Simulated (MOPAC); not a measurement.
# Frequency calculation of C$_{2}$HF$_{5}$ (part 1 of 2)

The run: frequency calculation of C$_{2}$HF$_{5}$, SMILES FC(F)C(F)(F)F. Method and program: PM6-D3, closed shell, dispersion D3 (MOPAC 23.2.5).

The geometry was optimised with PM6-D3.

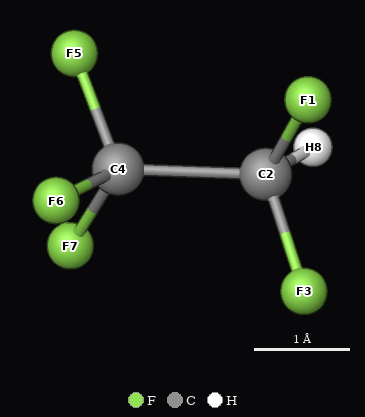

*The structure (ball-and-stick view, seen at a tilt; atoms are numbered from 1 in the order of the input).*

Bond lengths as drawn: C–C 1.56 Å, C–F 1.34 to 1.35 Å and C–H 1.12 Å.

## Input (calc.mop)
```
singlet thermo(200,600,200) force pm6-d3 threads=1 aux(precision=6)
C2HF5 frequencies

F 1.083107 1 -0.626145 1 1.284085 1
C 0.207598 1 -0.753353 1 0.262096 1
F -0.868968 1 -1.308204 1 0.862356 1
C -0.160601 1 0.649607 1 -0.302558 1
F 0.886752 1 1.274970 1 -0.858773 1
F -0.657024 1 1.525962 1 0.575210 1
F -1.072982 1 0.589818 1 -1.283068 1
H 0.617309 1 -1.446434 1 -0.513476 1
```

Launch command:
```bash
mopac calc.mop
```

## Log
```
MOPAC v23.2.5
PM6-D3 CALCULATION RESULTS

 *  PM6-D3     - CORRECT DISPERSION USING D3 METHOD
 *  SINGLET    - SPIN STATE DEFINED AS A SINGLET
 *  FORCE      - FORCE CALCULATION SPECIFIED
 *  THREADS=1  - MULTI-THREADING NOT USED
 *  AUX        - OUTPUT AUXILIARY INFORMATION
 *  THERMO     - THERMODYNAMIC QUANTITIES TO BE CALCULATED
singlet thermo(200,600,200) force pm6-d3 threads=1 aux(precision=6)
 C2HF5 frequencies

   ATOM   CHEMICAL          X               Y               Z
  NUMBER   SYMBOL      (ANGSTROMS)     (ANGSTROMS)     (ANGSTROMS)

     1       F          1.08310700  *  -0.62614500  *   1.28408500  *
     2       C          0.20759800  *  -0.75335300  *   0.26209600  *
     3       F         -0.86896800  *  -1.30820400  *   0.86235600  *
     4       C         -0.16060100  *   0.64960700  *  -0.30255800  *
     5       F          0.88675200  *   1.27497000  *  -0.85877300  *
     6       F         -0.65702400  *   1.52596200  *   0.57521000  *
     7       F         -1.07298200  *   0.58981800  *  -1.28306800  *
     8       H          0.61730900  *  -1.44643400  *  -0.51347600  *

          CARTESIAN COORDINATES

    NO.       ATOM           X           Y           Z

     1         F          1.0831     -0.6261      1.2841
     2         C          0.2076     -0.7534      0.2621
     3         F         -0.8690     -1.3082      0.8624
     4         C         -0.1606      0.6496     -0.3026
     5         F          0.8868      1.2750     -0.8588
     6         F         -0.6570      1.5260      0.5752
     7         F         -1.0730      0.5898     -1.2831
     8         H          0.6173     -1.4464     -0.5135

           Empirical Formula: C2 H F5  =     8 atoms

      MOLECULAR POINT GROUP   :   Cs

 SINGLET STATE CALCULATION

      RHF CALCULATION, NO. OF DOUBLY OCCUPIED LEVELS = 22

          HEAT OF FORMATION =    -263.081867 KCALS/MOLE

          CARTESIAN COORDINATE DERIVATIVES

   NUMBER  ATOM         X            Y            Z

     1       F      0.001446    -0.000251     0.001577
     2       C      0.000159    -0.001131    -0.003048
     3       F     -0.000772     0.001110     0.000958
     4       C     -0.002051    -0.000269     0.003097
     5       F     -0.001287     0.000985     0.000222
     6       F      0.000556    -0.001168    -0.001533
     7       F      0.000711     0.000578    -0.002259
     8       H      0.001237     0.000145     0.000987

 DIPOLE           X         Y         Z       TOTAL
 POINT-CHG.     0.389    -0.486    -1.991     2.086
 HYBRID        -0.045     0.057     0.321     0.329
 SUM            0.343    -0.429    -1.671     1.759

          GRADIENT NORM =   0.00686

          MOLECULAR WEIGHT =  120.02

          ROTATIONAL CONSTANTS IN CM(-1)

          A =    0.12857008   B =    0.07465357   C =    0.06370729

           PRINCIPAL MOMENTS OF INERTIA IN UNITS OF 10**(-40)*GRAM-CM**2

          A =      217.7237   B =      374.9687   C =      439.3963

          ORIENTATION OF MOLECULE IN FORCE CALCULATION

    NO.       ATOM         X         Y         Z

     1          F      -1.5889    0.2962   -0.9490
     2          C      -0.2372    0.2962   -0.9490
     3          F       0.0585    1.6152   -0.9490
     4          C       0.2962   -0.3699    0.3527
     5          F      -0.0205   -1.6700    0.4362
     6          F      -0.1284    0.1612    1.5027
     7          F       1.6341   -0.3462    0.4356
     8          H       0.1491   -0.1862   -1.8805

    FIRST DERIVATIVES WILL BE USED IN THE CALCULATION OF SECOND DERIVATIVES

          ESTIMATED TIME TO COMPLETE CALCULATION =        0.38 SECONDS

    FOR POINT-GROUP Cs   THERE ARE   2 UNIQUE SYMMETRY FUNCTIONS.

 STEP:   1 TIME =     0.00 SECS, INTEGRAL =      0.00 TIME LEFT: 172799.99
 STEP:   2 TIME =     0.01 SECS, INTEGRAL =      0.01 TIME LEFT: 172799.98
 STEP:   3 TIME =     0.00 SECS, INTEGRAL =      0.01 TIME LEFT: 172799.98
 STEP:   4 TIME =     0.00 SECS, INTEGRAL =      0.01 TIME LEFT: 172799.98
 STEP:   5 TIME =     0.01 SECS, INTEGRAL =      0.02 TIME LEFT: 172799.98
 STEP:   6 TIME =     0.00 SECS, INTEGRAL =      0.02 TIME LEFT: 172799.98
 STEP:   7                       INTEGRAL =      0.02 TIME LEFT: 172799.98
 STEP:   8                       INTEGRAL =      0.02 TIME LEFT: 172799.98
 STEP:   9                       INTEGRAL =      0.02 TIME LEFT: 172799.98
 STEP:  10 TIME =     0.00 SECS, INTEGRAL =      0.02 TIME LEFT: 172799.98
 STEP:  11 TIME =     0.01 SECS, INTEGRAL =      0.02 TIME LEFT: 172799.97
 STEP:  12 TIME =     0.00 SECS, INTEGRAL =      0.02 TIME LEFT: 172799.97
 STEP:  13 TIME =     0.00 SECS, INTEGRAL =      0.02 TIME LEFT: 172799.97
 STEP:  14 TIME =     0.00 SECS, INTEGRAL =      0.02 TIME LEFT: 172799.97
 STEP:  15 TIME =     0.01 SECS, INTEGRAL =      0.03 TIME LEFT: 172799.96
 STEP:  16 TIME =     0.00 SECS, INTEGRAL =      0.03 TIME LEFT: 172799.96
 STEP:  17 TIME =     0.00 SECS, INTEGRAL =      0.03 TIME LEFT: 172799.96
 STEP:  18 TIME =     0.01 SECS, INTEGRAL =      0.04 TIME LEFT: 172799.95
 STEP:  19                       INTEGRAL =      0.04 TIME LEFT: 172799.95
 STEP:  20                       INTEGRAL =      0.04 TIME LEFT: 172799.95
 STEP:  21                       INTEGRAL =      0.04 TIME LEFT: 172799.95
 STEP:  22 TIME =     0.00 SECS, INTEGRAL =      0.04 TIME LEFT: 172799.95
 STEP:  23 TIME =     0.00 SECS, INTEGRAL =      0.04 TIME LEFT: 172799.95
 STEP:  24 TIME =     0.01 SECS, INTEGRAL =      0.05 TIME LEFT: 172799.95

(To convert to Hartree/Bohr^2, multiply by (10^(-21) x N x a0^2)/(4.184 x 627.51) =  0.0642)

           FORCE MATRIX IN MILLIDYNES/ANGSTROM

                  F  1       C  2       F  3       C  4       F  5       F  6
 ------------------------------------------------------------------------------
     F    1   7.675287
     C    2   5.796568  13.454377
     F    3   1.538804   5.795989   7.675287
     C    4   0.744179   2.691763   0.744051  15.041092
     F    5   0.035885   0.643511   0.093448   5.845336   8.056736
     F    6   0.030502   0.663450   0.030510   5.984004   1.435096   8.161607
     F    7   0.093509   0.643455   0.035845   5.845562   1.454992   1.434641
     H    8   0.687187   3.133719   0.688146   0.539807   0.025822   0.065405

                  F  7       H  8
 ------------------------------
     F    7   8.056736
     H    8   0.025866   4.003495

          HEAT OF FORMATION =    -263.081867 KCALS/MOLE

          ZERO POINT ENERGY      22.298 KCAL/MOL

           NORMAL COORDINATE ANALYSIS (Total motion = 1 Angstrom)

   Root No.       1         2         3         4         5         6         7         8

                 1 A"      2 A"      1 A'      2 A'      3 A"      3 A'      4 A"      4 A'

                  41.9     199.3     230.4     335.0     360.6     469.2     512.7     543.3

           1   -0.0458    0.0491   -0.0049   -0.0508    0.1061   -0.0210   -0.0606   -0.0969
           2    0.1211   -0.0994    0.0111    0.1675   -0.0331   -0.0604    0.0141   -0.1086
           3    0.1151    0.1776   -0.1297   -0.0971    0.0762   -0.0090   -0.0366   -0.0056
           4   -0.0457    0.0550   -0.0088   -0.0379    0.0932   -0.0250   -0.0435   -0.0861
           5   -0.0366    0.0441    0.0109    0.0474    0.0746    0.0312   -0.0348    0.1076
           6   -0.0000    0.0000    0.0453    0.0059   -0.0000    0.0847    0.0000   -0.0603
           7    0.1082   -0.0862   -0.0098   -0.1523   -0.0091    0.0635    0.0005    0.1271
           8   -0.0712    0.0696    0.0072    0.0863    0.1108    0.0073   -0.0622    0.0708
           9   -0.1151   -0.1776   -0.1298   -0.0971   -0.0762   -0.0090    0.0366   -0.0056
          10   -0.0133    0.0657   -0.0367    0.0324   -0.0211   -0.0599    0.1324   -0.0257
          11   -0.0106    0.0526    0.0459   -0.0405   -0.0169    0.0748    0.1060    0.0320
          12    0.0000   -0.0000    0.0881   -0.0068    0.0000    0.0986   -0.0000   -0.0876
          13    0.0974   -0.0878   -0.0422    0.1536   -0.0115    0.1463   -0.0240    0.0305
          14   -0.0409    0.0732    0.0360   -0.0776   -0.0226    0.0164    0.1675    0.0259
          15   -0.0396   -0.1739   -0.0283    0.1107    0.1364   -0.0886    0.0411    0.0623
          16   -0.0943   -0.0039    0.1073    0.0122   -0.1133   -0.0886   -0.1253    0.0487
          17   -0.0755   -0.0031   -0.1340   -0.0153   -0.0907    0.1106   -0.1003   -0.0609
          18   -0.0000    0.0000    0.2251   -0.0278   -0.0000    0.0724    0.0000   -0.0141
          19   -0.0186    0.0523   -0.0258    0.0421   -0.0245   -0.0481    0.1582   -0.0320
          20    0.1040   -0.1017    0.0491   -0.1669   -0.0063   -0.1392   -0.0601   -0.0241
          21    0.0396    0.1739   -0.0283    0.1107   -0.1364   -0.0886   -0.0412    0.0623
          22   -0.1808    0.0043    0.0789   -0.0233    0.1260    0.0274   -0.0949   -0.1294
          23   -0.1447    0.0035   -0.0986    0.0291    0.1009   -0.0342   -0.0759    0.1617
          24    0.0000   -0.0000    0.1262    0.0216    0.0000    0.1298   -0.0000   -0.1093

   Root No.       9        10        11        12        13        14        15        16

                 5 A'      6 A'      5 A"      7 A'      8 A'      6 A"      9 A'      7 A"

                 632.1     889.9    1132.9    1156.2    1239.5    1283.5    1295.6    1312.4

           1   -0.0656    0.0338   -0.0513    0.0478    0.0934   -0.0983    0.0634    0.0302
           2   -0.0354    0.0039    0.0114    0.0000   -0.0019   -0.0041   -0.0017    0.0062
           3   -0.0444   -0.0070    0.0164   -0.0159    0.0044   -0.0058    0.0017   -0.0005
           4   -0.0485    0.0090    0.0232   -0.0191   -0.1223    0.2242   -0.1330   -0.1057
           5    0.0606   -0.0113    0.0186    0.0238    0.1528    0.1795    0.1661   -0.0846
           6    0.1868    0.2070    0.0000    0.0677    0.0057   -0.0000   -0.1086   -0.0000
           7    0.0489   -0.0113   -0.0001   -0.0105   -0.0185   -0.0255   -0.0122    0.0126
           8    0.0563   -0.0321   -0.0526   -0.0467   -0.0916   -0.0950   -0.0623    0.0281
           9   -0.0444   -0.0070   -0.0164   -0.0159    0.0044    0.0058    0.0017    0.0005
          10    0.0728   -0.0290   -0.0151    0.0211   -0.0937    0.0905    0.0961    0.2449
          11   -0.0909    0.0363   -0.0121   -0.0264    0.1170    0.0724   -0.1200    0.1961
          12    0.0650   -0.0630   -0.0000   -0.0209   -0.0927    0.0000    0.2184    0.0000
          13   -0.0691    0.0276    0.0026    0.0033   -0.0179   -0.0106    0.0142   -0.0291
          14   -0.0840    0.0880    0.0095    0.0126   -0.0793   -0.0519    0.0653   -0.1063
          15   -0.0151    0.0105    0.0000    0.0001    0.0089    0.0065   -0.0056    0.0053
          16   -0.0259    0.0488   -0.0001   -0.0077   -0.0070    0.0004    0.0213   -0.0026
          17    0.0323   -0.0610   -0.0001    0.0096    0.0087    0.0003   -0.0266   -0.0021
          18   -0.0510   -0.1127    0.0000    0.0210    0.0178   -0.0000   -0.0678   -0.0000
          19    0.0971   -0.0919    0.0099   -0.0130    0.0813   -0.0529   -0.0668   -0.1101
          20    0.0491   -0.0076    0.0004   -0.0005    0.0001    0.0010    0.0004   -0.0052
          21   -0.0151    0.0105   -0.0000    0.0001    0.0089   -0.0065   -0.0056   -0.0053
          22   -0.0140    0.1056    0.6408   -0.4009    0.0990   -0.2284    0.0646    0.2070
          23    0.0175   -0.1319    0.5130    0.5008   -0.1237   -0.1829   -0.0807    0.1657
          24    0.2043    0.2741    0.0000   -0.3582    0.2014   -0.0000    0.1183    0.0000

   Root No.      17        18

                10 A'     11 A'

                1338.2    2625.2

           1   -0.0097    0.0024
           2   -0.0001   -0.0006
           3   -0.0012   -0.0013
           4    0.0359    0.0236
           5   -0.0448   -0.0295
           6   -0.0104   -0.0554
           7    0.0022    0.0001
           8    0.0095   -0.0024
           9   -0.0012   -0.0013
          10   -0.1401   -0.0010
          11    0.1749    0.0012
          12    0.2137   -0.0059
          13   -0.0104    0.0000
          14   -0.0484   -0.0001
          15    0.0004   -0.0001
          16    0.0444   -0.0001
          17   -0.0554    0.0001
          18   -0.1148    0.0009
          19    0.0495    0.0001
          20   -0.0004   -0.0001
          21    0.0004   -0.0001
          22   -0.1896   -0.3183
          23    0.2368    0.3975
          24   -0.2265    0.7664

           MASS-WEIGHTED COORDINATE ANALYSIS (NORMAL COORDINATES)

   Root No.       1         2         3         4         5         6         7         8

                 1 A"      2 A"      1 A'      2 A'      3 A"      3 A'      4 A"      4 A'

                  41.9     199.3     230.4     335.0     360.6     469.2     512.7     543.3

           1   -0.1412    0.1150   -0.0135   -0.1236    0.3249   -0.0629   -0.1764   -0.3367
           2    0.3734   -0.2330    0.0305    0.4073   -0.1014   -0.1811    0.0410   -0.3774
           3    0.3546    0.4164   -0.3571   -0.2360    0.2332   -0.0270   -0.1067   -0.0195
           4   -0.1119    0.1026   -0.0192   -0.0733    0.2268   -0.0596   -0.1007   -0.2380
           5   -0.0896    0.0822    0.0239    0.0916    0.1816    0.0744   -0.0806    0.2973
           6   -0.0000    0.0000    0.0991    0.0114   -0.0000    0.2020    0.0000   -0.1667
           7    0.3335   -0.2022   -0.0269   -0.3703   -0.0279    0.1905    0.0014    0.4418
           8   -0.2195    0.1633    0.0198    0.2097    0.3392    0.0218   -0.1811    0.2460
           9   -0.3547   -0.4163   -0.3571   -0.2360   -0.2333   -0.0270    0.1067   -0.0195
          10   -0.0326    0.1224   -0.0803    0.0627   -0.0514   -0.1428    0.3068   -0.0709
          11   -0.0261    0.0980    0.1004   -0.0783   -0.0411    0.1784    0.2457    0.0886
          12    0.0000   -0.0000    0.1927   -0.0131    0.0000    0.2350   -0.0000   -0.2420
          13    0.3002   -0.2058   -0.1161    0.3734   -0.0353    0.4387   -0.0700    0.1061
          14   -0.1261    0.1717    0.0989   -0.1886   -0.0690    0.0493    0.4881    0.0901
          15   -0.1220   -0.4078   -0.0778    0.2690    0.4175   -0.2656    0.1199    0.2165
          16   -0.2906   -0.0091    0.2953    0.0297   -0.3466   -0.2656   -0.3652    0.1693
          17   -0.2326   -0.0073   -0.3687   -0.0371   -0.2775    0.3318   -0.2924   -0.2116
          18   -0.0000    0.0000    0.6194   -0.0676   -0.0000    0.2171    0.0000   -0.0489
          19   -0.0574    0.1226   -0.0711    0.1023   -0.0751   -0.1441    0.4610   -0.1111
          20    0.3205   -0.2384    0.1351   -0.4056   -0.0193   -0.4173   -0.1751   -0.0837
          21    0.1221    0.4077   -0.0779    0.2691   -0.4175   -0.2656   -0.1199    0.2166
          22   -0.1283    0.0023    0.0500   -0.0130    0.0888    0.0189   -0.0637   -0.1036
          23   -0.1028    0.0019   -0.0625    0.0163    0.0711   -0.0236   -0.0510    0.1294
          24    0.0000   -0.0000    0.0800    0.0121    0.0000    0.0896   -0.0000   -0.0875

   Root No.       9        10        11        12        13        14        15        16

                 5 A'      6 A'      5 A"      7 A'      8 A'      6 A"      9 A'      7 A"

                 632.1     889.9    1132.9    1156.2    1239.5    1283.5    1295.6    1312.4
```

Timing: the MOPAC run behind this (8 atoms in its input) needed 0.08 s of wall time on one thread of Intel Xeon 6975P-C (Granite Rapids). The host was shared with other jobs.
